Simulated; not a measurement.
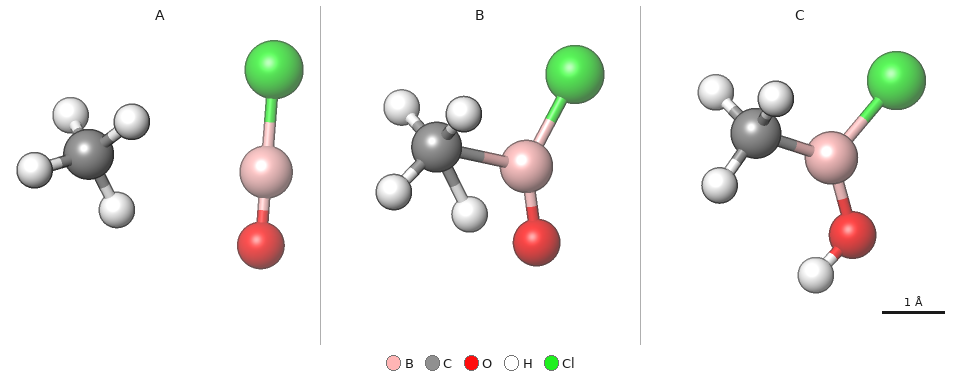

Three geometries of CH4BClO: a saddle point and the two minima that it joins, in shuffled order. Style: ball-and-stick. Shown at a tilt. Sticks join atoms that are closer than about 1.2 times the sum of their covalent radii (a little more with hydrogen).

Stationary points at PBE0-D4/def2-TZVP, single-point energies with wB97X-V (def2-TZVPP where no basis is named). The energies are electronic, without zero-point or thermal terms, and both ends are the minima reached downhill from the saddle, with any fragments still in contact.

Which frame is the transition state, what reaction does it lead through, and what barrier is to be expected?

Answer. Frame B is the saddle point. Counted by bonded pieces, C holds CH₄BClO and A holds BClO + CH₄. From C over the saddle to A, a bond forms: C–H (2.65 → 1.30 → 1.09 Å). Bonds break: B–C (1.56 → 1.82 → 3.54 Å), H–O (0.96 → 1.42 → 2.93 Å). The saddle has one imaginary mode, 1303i cm⁻¹. With wB97X-V the barrier is 66.5 kcal/mol from C and 44.2 kcal/mol from A, and A lies 22.3 kcal/mol above C.

Wall-clock times with 8 atoms in the input: wB97X-V/def2-TZVPP (3 runs), 3.4 to 3.7 s each; PBE0-D4/def2-TZVP vibrational analysis (3 runs), 47 to 53 s each. They ran on 2 threads of Intel Xeon 6975P-C. Each time covers all that its run computed. The hosts were shared, and the program was a development build.
